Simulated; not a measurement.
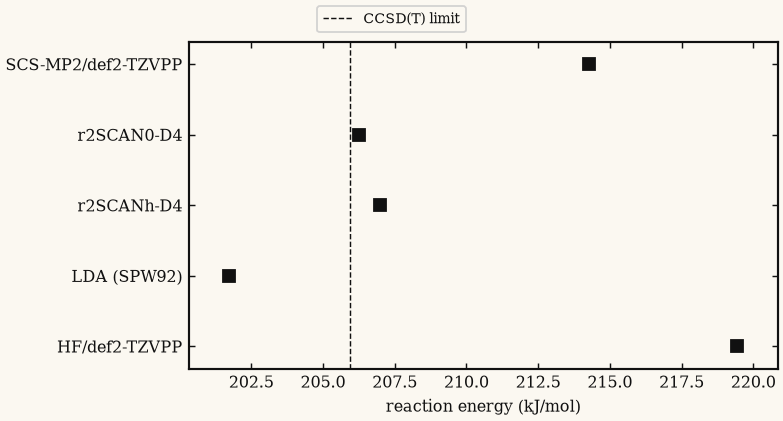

Electronic reaction energy of C₂H₇OY ([CH3][Y]([CH3])[OH]) + CH₄ (C) → C₃H₉Y ([CH3][Y]([CH3])[CH3]) + H₂O (O) (SMILES in brackets) at several levels (functionals in def2-TZVPP unless a basis is named), isolated molecules at PBE0-D4 triple-zeta geometries, minima by their frequencies, no zero-point or thermal terms. The line is frozen-core CCSD(T) at the basis limit (MP2 extrapolated from triple and quadruple zeta, plus CCSD(T) less MP2 in a smaller set). The distance of SCS-MP2/def2-TZVPP to the limit includes basis error. Core potentials past Kr.

**What range do the values span, the line included?**

From 201.7 kJ/mol (LDA (SPW92)) to 219.4 kJ/mol (HF/def2-TZVPP).

**Give the values.**

```
             level  kJ/mol  less CCSD(T) limit
SCS-MP2/def2-TZVPP   214.3                 8.4
        r2SCAN0-D4   206.2                 0.3
        r2SCANh-D4   207.0                 1.1
       LDA (SPW92)   201.7                −4.2
     HF/def2-TZVPP   219.4                13.5
     CCSD(T) limit   205.9                 0.0
```

Note: outer-core shells are correlated without core-valence functions, which makes the correlated values less sure.
